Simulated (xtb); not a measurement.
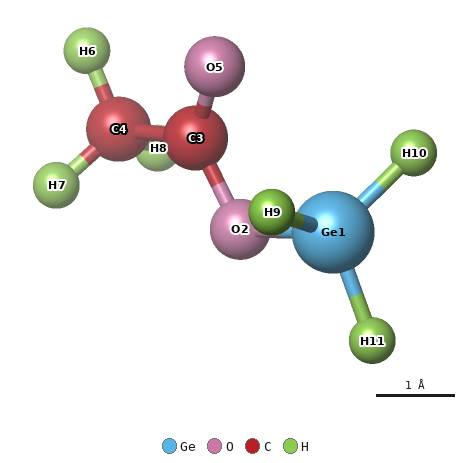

Fig. 1: The input geometry (ball-and-stick view, seen at a tilt; atoms are numbered from 1 in the order of the input). Sticks mark near contacts. Bond lengths as drawn: C–C 1.50 Å, C–H 1.09 Å, C–O 1.21 to 1.31 Å, Ge–H 1.48 Å and Ge–O 1.85 Å.

Frequency calculation of C2H6GeO2

- system: C2H6GeO2 (Ge(OAc)H3)
- method: GFN1-xTB (xtb 6.7.1)

The geometry was optimised with GFN1-xTB.

Input file (mol.xyz):
```
11
Ge(OAc)H3
Ge    -0.31640700    -0.60680900    -1.94944200
O     -0.38109300    -0.67696100    -0.09883000
C      0.19950400     0.36959400     0.43374300
C      0.19347600     0.38858400     1.93766200
O      0.70099400     1.24776200    -0.23579800
H      0.66009300     1.29996700     2.30374400
H      0.73733700    -0.48172600     2.30169300
H     -0.83504100     0.32504000     2.28908300
H      1.11290200    -0.60905900    -2.32642600
H     -1.05327800     0.60830500    -2.35629500
H     -1.01850800    -1.86470800    -2.29913400
```

File .CHRG:
```
0
```

File .UHF:
```
0
```

File detailed.inp:
```
$hess
   step=0.002
$end
```

Hardware: 1 thread of Intel Xeon @ 2.50GHz (Skylake/Cascade Lake), 189 GiB of memory available, shared host.

Run as:
```bash
xtb mol.xyz --gfn 1 -I detailed.inp --hess > out.txt
```

Output:
```
* xtb version 6.7.1
   ID    Z sym.   atoms
    1   32 Ge     1
    2    8 O      2, 5
    3    6 C      3, 4
    4    1 H      6-11

           -------------------------------------------------
          |                Calculation Setup                |
           -------------------------------------------------

          program call               : xtb mol.xyz --gfn 1 -I detailed.inp --hess
          coordinate file            : mol.xyz
          omp threads                :                     1

           -------------------------------------------------
          |                 G F N 1 - x T B                 |
           -------------------------------------------------

      * Hamiltonian:
        H0-scaling (s, p, d)           1.850000    2.250000    2.000000
        zeta-weighting                 0.000000
      * Dispersion:
        s8                             2.400000
        a1                             0.630000
        a2                             5.000000
        s9                             0.000000
      * Repulsion:
        kExp                           1.500000
        rExp                           1.000000
      * Coulomb:
        alpha                          2.000000
        third order                    atomic
        anisotropic                    false
      * Halogen bond correction:
        rad-scale                      1.300000
        damping                        0.440000

          ...................................................
          :                      SETUP                      :
          :.................................................:
          :  # basis functions                  38          :
          :  # atomic orbitals                  37          :
          :  # shells                           23          :
          :  # electrons                        30          :
          :  # halogen bonds                     0          :
          :  max. iterations                   250          :
          :  Hamiltonian                  GFN1-xTB          :
          :  restarted?                      false          :
          :  GBSA solvation                  false          :
          :  PC potential                    false          :
          :  electronic temp.          300.0000000     K    :
          :  accuracy                    1.0000000          :
          :  -> integral cutoff          0.2500000E+02      :
          :  -> integral neglect         0.1000000E-07      :
          :  -> SCF convergence          0.1000000E-05 Eh   :
          :  -> wf. convergence          0.2000000E-04 e    :
          :  Broyden damping             0.4000000          :
          :  net charge                          0          :
          :  unpaired electrons                  0          :
          ...................................................

 iter      E             dE          RMSdq      gap      omega  full diag
   1    -18.5301484 -0.185301E+02  0.711E+00    7.03       0.0  T
   2    -18.6836370 -0.153489E+00  0.400E+00    4.88       1.0  T
   3    -18.6826942  0.942876E-03  0.230E+00    5.80       1.0  T
   4    -18.7093477 -0.266536E-01  0.576E-01    5.67       1.0  T
   5    -18.7184779 -0.913014E-02  0.115E-01    5.71       1.0  T
   6    -18.7185974 -0.119505E-03  0.302E-02    5.74       1.0  T
   7    -18.7186091 -0.116893E-04  0.965E-03    5.72       3.1  T
   8    -18.7186091 -0.605332E-07  0.409E-03    5.72       7.4  T
   9    -18.7186093 -0.193322E-06  0.144E-03    5.72      20.9  T
  10    -18.7186094 -0.386404E-07  0.874E-04    5.72      34.5  T
  11    -18.7186094 -0.154899E-07  0.785E-05    5.72     384.0  T
  12    -18.7186094 -0.706279E-10  0.168E-05    5.72    1793.6  T

   *** convergence criteria satisfied after 12 iterations ***

         #    Occupation            Energy/Eh            Energy/eV
      -------------------------------------------------------------
         1        2.0000           -0.8139130             -22.1477
       ...           ...                  ...                  ...
         9        2.0000           -0.5364367             -14.5972
        10        2.0000           -0.5349184             -14.5559
        11        2.0000           -0.5239687             -14.2579
        12        2.0000           -0.5101255             -13.8812
        13        2.0000           -0.4856571             -13.2154
        14        2.0000           -0.4841768             -13.1751
        15        2.0000           -0.4686558             -12.7528 (HOMO)
        16                         -0.2583574              -7.0303 (LUMO)
        17                         -0.2348078              -6.3894
        18                         -0.2346967              -6.3864
        19                         -0.2060848              -5.6079
        20                         -0.1851479              -5.0381
       ...                                ...                  ...
        37                          0.6925236              18.8445
      -------------------------------------------------------------
                  HL-Gap            0.2102984 Eh            5.7225 eV
             Fermi-level           -0.3635066 Eh           -9.8915 eV

 SCC (total)                   0 d,  0 h,  0 min,  0.027 sec
 SCC setup                      ...        0 min,  0.000 sec (  0.625%)
 Dispersion                     ...        0 min,  0.000 sec (  0.271%)
 classical contributions        ...        0 min,  0.000 sec (  0.120%)
 integral evaluation            ...        0 min,  0.006 sec ( 21.978%)
 iterations                     ...        0 min,  0.008 sec ( 30.325%)
 molecular gradient             ...        0 min,  0.012 sec ( 45.476%)
 printout                       ...        0 min,  0.000 sec (  1.084%)

         :::::::::::::::::::::::::::::::::::::::::::::::::::::
         ::                     SUMMARY                     ::
         :::::::::::::::::::::::::::::::::::::::::::::::::::::
         :: total energy             -18.571150597698 Eh    ::
         :: gradient norm              0.000042216797 Eh/a0 ::
         :: HOMO-LUMO gap              5.722510772824 eV    ::
         ::.................................................::
         :: SCC energy               -18.718609394819 Eh    ::
         :: -> electrostatic           0.106485925260 Eh    ::
         :: repulsion energy           0.150720733931 Eh    ::
         :: dispersion energy         -0.003261936811 Eh    ::
         :: halogen bond corr.         0.000000000000 Eh    ::
         :: add. restraining           0.000000000000 Eh    ::
         :: total charge              -0.000000000000 e     ::
         :::::::::::::::::::::::::::::::::::::::::::::::::::::

           -------------------------------------------------
          |                Numerical Hessian                |
           -------------------------------------------------
step length          :   0.00200
SCC accuracy         :   0.30000
Hessian scale factor :   1.00000
frozen atoms in %    :   0.00000    0
RMS gradient         :   0.00004
estimated CPU  time      0.02 min

writing file <hessian>.

 projected vibrational frequencies (cm⁻¹)
eigval :       -0.00    -0.00    -0.00     0.00     0.00     0.00
eigval :       54.87   109.73   164.73   218.01   296.16   500.72
eigval :      558.68   570.99   614.63   692.87   754.53   809.04
eigval :      818.41   965.41  1002.58  1007.87  1275.51  1341.90
eigval :     1429.92  1430.50  1705.67  2237.39  2254.43  2264.44
eigval :     3039.17  3087.67  3108.91
           -------------------------------------------------
          |                Property Printout                |
           -------------------------------------------------

    * Orbital Energies and Occupations

         #    Occupation            Energy/Eh            Energy/eV
      -------------------------------------------------------------
         1        2.0000           -0.8139131             -22.1477
       ...           ...                  ...                  ...
         3        2.0000           -0.7024578             -19.1148
         4        2.0000           -0.6639149             -18.0660
         5        2.0000           -0.6407833             -17.4366
         6        2.0000           -0.6248596             -17.0033
         7        2.0000           -0.6056301             -16.4800
         8        2.0000           -0.5855135             -15.9326
         9        2.0000           -0.5364369             -14.5972
        10        2.0000           -0.5349186             -14.5559
        11        2.0000           -0.5239689             -14.2579
        12        2.0000           -0.5101256             -13.8812
        13        2.0000           -0.4856568             -13.2154
        14        2.0000           -0.4841766             -13.1751
        15        2.0000           -0.4686559             -12.7528 (HOMO)
        16                         -0.2583574              -7.0303 (LUMO)
        17                         -0.2348073              -6.3894
        18                         -0.2346962              -6.3864
        19                         -0.2060845              -5.6078
        20                         -0.1851475              -5.0381
        21                         -0.1450746              -3.9477
        22                         -0.1349744              -3.6728
        23                         -0.0819350              -2.2296
        24                         -0.0808756              -2.2007
        25                         -0.0777936              -2.1169
        26                         -0.0710811              -1.9342
       ...                                ...                  ...
        37                          0.6925236              18.8445
      -------------------------------------------------------------
                  HL-Gap            0.2102985 Eh            5.7225 eV
             Fermi-level           -0.3635066 Eh           -9.8915 eV

  Mulliken/CM5 charges         n(s)   n(p)   n(d)
     1Ge    0.36190  0.18288   1.382  1.873  0.383
     2O    -0.45998 -0.52779   1.714  4.746  0.000
     3C     0.59934  0.65445   0.985  2.416  0.000
     4C    -0.12166 -0.26151   1.020  3.101  0.000
     5O    -0.51170 -0.56117   1.709  4.803  0.000
     6H     0.05837  0.11393   0.942  0.000  0.000
     7H     0.06334  0.11844   0.937  0.000  0.000
     8H     0.06264  0.11785   0.937  0.000  0.000
     9H    -0.01078  0.06157   1.011  0.000  0.000
    10H    -0.01071  0.06165   1.011  0.000  0.000
    11H    -0.03075  0.03970   1.031  0.000  0.000

Wiberg/Mayer (AO) data.
largest (>0.10) Wiberg bond orders for each atom

 ---------------------------------------------------------------------------
     #   Z sym  total        # sym  WBO       # sym  WBO       # sym  WBO
 ---------------------------------------------------------------------------
     1  32 Ge   3.854 --    11 H    0.912    10 H    0.910     9 H    0.910
                             2 O    0.867     5 O    0.204
     2   8 O    2.258 --     3 C    1.170     1 Ge   0.867     5 O    0.130
     3   6 C    3.826 --     5 O    1.628     2 O    1.170     4 C    0.986
     4   6 C    3.995 --     3 C    0.986     6 H    0.984     8 H    0.968
                             7 H    0.966
     5   8 O    2.047 --     3 C    1.628     1 Ge   0.204     2 O    0.130
     6   1 H    1.004 --     4 C    0.984
     7   1 H    1.001 --     4 C    0.966
     8   1 H    1.002 --     4 C    0.968
     9   1 H    1.001 --     1 Ge   0.910
    10   1 H    1.001 --     1 Ge   0.910
    11   1 H    0.999 --     1 Ge   0.912
 ---------------------------------------------------------------------------

Topologies differ in total number of bonds
Writing topology from bond orders to xtbtopo.mol

 dipole moment from electron density (au)
     X       Y       Z
  -0.3636  -0.6489   0.4348  total (Debye):    2.190

           -------------------------------------------------
          |               Frequency Printout                |
           -------------------------------------------------
Molecule has no symmetry elements
It seems to be the C1 point group
 projected vibrational frequencies (cm⁻¹)
eigval :       -0.00    -0.00    -0.00     0.00     0.00     0.00
eigval :       54.87   109.73   164.73   218.01   296.16   500.72
eigval :      558.68   570.99   614.63   692.87   754.53   809.04
eigval :      818.41   965.41  1002.58  1007.87  1275.51  1341.90
eigval :     1429.92  1430.50  1705.67  2237.39  2254.43  2264.44
eigval :     3039.17  3087.67  3108.91
 reduced masses (amu)
   1: 41.25   2: 26.30   3: 61.39   4: 30.49   5: 29.08   6: 20.17   7:  2.04   8: 14.70
   9: 26.50  10:  3.09  11: 26.96  12: 15.72  13:  6.15  14:  5.28  15:  7.64  16: 11.38
  17:  3.89  18:  1.89  19:  1.85  20: 13.17  21:  5.46  22:  6.36  23: 11.47  24:  4.43
  25:  1.68  26:  1.54  27: 13.32  28:  2.03  29:  2.24  30:  1.31  31:  1.28  32:  1.99
  33:  2.01
 IR intensities (km·mol⁻¹)
   1:  0.37   2:  1.13   3:  0.03   4:  1.62   5:  0.04   6:  1.45   7:  0.72   8:  8.12
   9: 20.31  10:  0.05  11: 37.17  12: 38.70  13:  6.83  14: 98.88  15:151.79  16:220.69
  17: 97.53  18:136.26  19:157.29  20: 34.81  21: 21.15  22: 78.15  23:437.61  24:130.08
  25: 32.53  26: 11.29  27:509.69  28:406.41  29:467.91  30: 97.67  31:  0.10  32:  2.05
  33:  4.26
 Raman intensities (Ä⁴*amu⁻¹)
   1:  0.00   2:  0.00   3:  0.00   4:  0.00   5:  0.00   6:  0.00   7:  0.00   8:  0.00
   9:  0.00  10:  0.00  11:  0.00  12:  0.00  13:  0.00  14:  0.00  15:  0.00  16:  0.00
  17:  0.00  18:  0.00  19:  0.00  20:  0.00  21:  0.00  22:  0.00  23:  0.00  24:  0.00
  25:  0.00  26:  0.00  27:  0.00  28:  0.00  29:  0.00  30:  0.00  31:  0.00  32:  0.00
  33:  0.00
 output can be read by thermo (or use thermo option).
 writing <g98.out> molden fake output.
 recommended (thermochemical) frequency scaling factor: 1.0
           -------------------------------------------------
          |             Thermodynamic Functions             |
           -------------------------------------------------

c1  symmetry found (for desy threshold:  0.10E+00) used in thermo

          ...................................................
          :                      SETUP                      :
          :.................................................:
          :  # frequencies                          27      :
          :  # imaginary freq.                       0      :
          :  linear?                             false      :
          :  only rotor calc.                    false      :
          :  symmetry                               c1      :
          :  rotational number                       1      :
          :  scaling factor                  1.0000000      :
          :  rotor cutoff                   50.0000000 cm⁻¹ :
          :  imag. cutoff                  -20.0000000 cm⁻¹ :
          :.................................................:

    mode    ω/cm⁻¹     T·S(HO)/kcal·mol⁻¹    T·S(FR)/kcal·mol⁻¹   T·S(vib)
   ------------------------------------------------------------------------
       1     54.87    -1.38148 ( 59.20%)    -1.02859 ( 40.80%)    -1.23749
       2    109.73    -0.97607 ( 95.87%)    -0.82351 (  4.13%)    -0.96977
       3    164.73    -0.74381 ( 99.16%)    -0.70321 (  0.84%)    -0.74347
       4    218.01    -0.58901 ( 99.72%)    -0.62023 (  0.28%)    -0.58910
       5    296.16    -0.42889 ( 99.92%)    -0.52950 (  0.08%)    -0.42897
   ------------------------------------------------------------------------

   temp. (K)  partition function   enthalpy   heat capacity  entropy
                                   cal/mol     cal/K/mol   cal/K/mol   J/K/mol
 298.15  VIB   58.4                 2737.636     17.830     16.759
         ROT  0.168E+06              888.752      2.981     26.892
         INT  0.981E+07             3626.388     20.810     43.651
         TR   0.151E+28             1481.254      4.968     40.587
         TOT                        5107.6421    25.7786    84.2385   352.4538

       T/K    H(0)-H(T)+PV         H(T)/Eh          T*S/Eh         G(T)/Eh
   ------------------------------------------------------------------------
    298.15    0.813955E-02    0.817580E-01    0.400244E-01    0.417335E-01
   ------------------------------------------------------------------------

         :::::::::::::::::::::::::::::::::::::::::::::::::::::
         ::                  THERMODYNAMIC                  ::
         :::::::::::::::::::::::::::::::::::::::::::::::::::::
         :: total free energy         -18.529417054636 Eh   ::
         ::.................................................::
         :: total energy              -18.571150597702 Eh   ::
         :: zero point energy           0.073618418225 Eh   ::
         :: G(RRHO) w/o ZPVE           -0.031884875159 Eh   ::
         :: G(RRHO) contrib.            0.041733543066 Eh   ::
         :::::::::::::::::::::::::::::::::::::::::::::::::::::

           -------------------------------------------------
          | TOTAL ENERGY              -18.571150597702 Eh   |
          | TOTAL ENTHALPY            -18.489392633665 Eh   |
          | TOTAL FREE ENERGY         -18.529417054636 Eh   |
          | GRADIENT NORM               0.000042100176 Eh/α |
          | HOMO-LUMO GAP               5.722513610331 eV   |
           -------------------------------------------------

------------------------------------------------------------------------
------------------------------------------------------------------------
 total:
 *  cpu-time:     0 d,  0 h,  0 min,  1.381 sec
 * ratio c/w:     0.998 speedup
 SCF:
 *  cpu-time:     0 d,  0 h,  0 min,  0.027 sec
 * ratio c/w:     0.975 speedup
 analytical hessian:
 *  cpu-time:     0 d,  0 h,  0 min,  1.338 sec
 * ratio c/w:     0.999 speedup
```

File vibspectrum:
```
$vibrational spectrum
#  mode     symmetry     wave number   IR intensity    selection rules
#                         cm**(-1)      (km*mol⁻¹)        IR
     1                      -0.00         0.00000          -
     2                      -0.00         0.00000          -
     3                      -0.00         0.00000          -
     4                       0.00         0.00000          -
     5                       0.00         0.00000          -
     6                       0.00         0.00000          -
     7        a             54.87         0.72017         YES
     8        a            109.73         8.12418         YES
     9        a            164.73        20.30764         YES
    10        a            218.01         0.05077         YES
    11        a            296.16        37.16701         YES
    12        a            500.72        38.69739         YES
    13        a            558.68         6.82834         YES
    14        a            570.99        98.87535         YES
    15        a            614.63       151.79447         YES
    16        a            692.87       220.68501         YES
    17        a            754.53        97.52606         YES
    18        a            809.04       136.26012         YES
    19        a            818.41       157.28655         YES
    20        a            965.41        34.80912         YES
    21        a           1002.58        21.14512         YES
    22        a           1007.87        78.14548         YES
    23        a           1275.51       437.60794         YES
    24        a           1341.90       130.07738         YES
    25        a           1429.92        32.52705         YES
    26        a           1430.50        11.28814         YES
    27        a           1705.67       509.69039         YES
    28        a           2237.39       406.40566         YES
    29        a           2254.43       467.91289         YES
    30        a           2264.44        97.66537         YES
    31        a           3039.17         0.09539         YES
    32        a           3087.67         2.05147         YES
    33        a           3108.91         4.26356         YES
$end
```

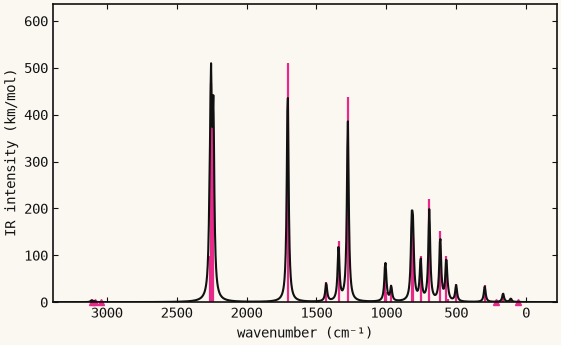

Fig. 2: Harmonic infrared spectrum, unscaled: sticks (degenerate modes added up, dark ones marked on the axis) with a Lorentzian envelope of 16 cm⁻¹ full width, scaled to the tallest stick. 27 modes from 55 to 3109 cm⁻¹, none imaginary. The strongest line is at 1706 cm⁻¹ (510 km/mol).

Key numbers:

```tsv
quantity	value
outcome	converged
electrons treated	30
total energy	−18.571151 hartree
dispersion energy	−0.003262 hartree
basis functions	38
HOMO	−12.75 eV
LUMO	−7.03 eV
zero-point energy	0.073618 hartree
dipole moment	2.19 D
wavenumbers, lowest and highest	55 and 3109 cm⁻¹
wall time	1.5 s
peak memory	0.072 GiB
```

Notes:

Settings chosen away from the usual ones: method = gfn1-xtb; task = frequencies; x = {"hess_step": 0.002}; geo = {"prev": "A"}.
